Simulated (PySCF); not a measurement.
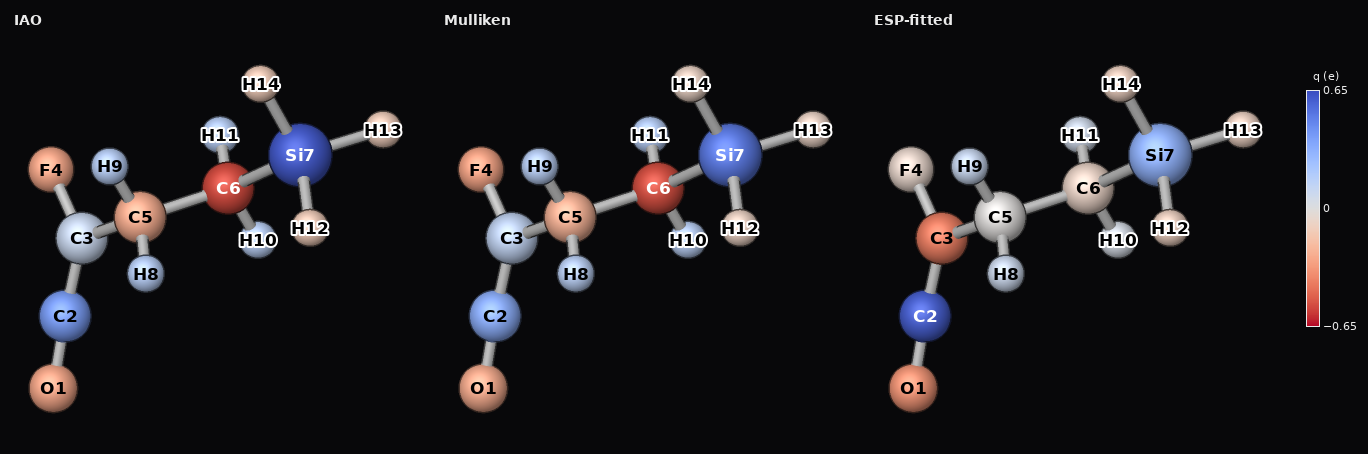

Atomic charges of one calculation by 3 schemes, on one colour scale. Computed geometry: GFN2-xTB optimisation. No frequency run is at hand to confirm it as a minimum. Level of theory: PBE0/pcSseg-1 (PySCF 2.14.0).

> On which atom do the schemes disagree most?

On C3 (from −0.40 to 0.12 e).

List the charges (e), one line for each set of equivalent atoms.

| atom | IAO | Mulliken | ESP-fitted |
| --- | --- | --- | --- |
| O1 | −0.27 | −0.26 | −0.33 |
| C2 | 0.38 | 0.32 | 0.59 |
| C3 | 0.09 | 0.12 | −0.40 |
| F4 | −0.27 | −0.28 | −0.06 |
| C5 | −0.25 | −0.23 | −0.01 |
| C6 | −0.53 | −0.53 | −0.07 |
| Si7 | 0.60 | 0.50 | 0.30 |
| H8 | 0.15 | 0.14 | 0.08 |
| H9 | 0.16 | 0.15 | 0.09 |
| H10 | 0.15 | 0.15 | 0.04 |
| H11 | 0.15 | 0.16 | 0.06 |
| H12 | −0.12 | −0.08 | −0.09 |
| H13 | −0.11 | −0.08 | −0.09 |
| H14 | −0.12 | −0.08 | −0.09 |

The geometry is semi-empirical. Around Si such bond lengths and angles can be off by a tenth of an ångström or more and by several degrees, and values that hang on the shape move with them.

Timing: the PBE0/pcSseg-1 NMR shielding run behind this (14 atoms in its input) took 27 s on one thread of Arm Neoverse V1, with a peak memory of 0.75 GiB. The host was shared with other jobs, which can slow a run.
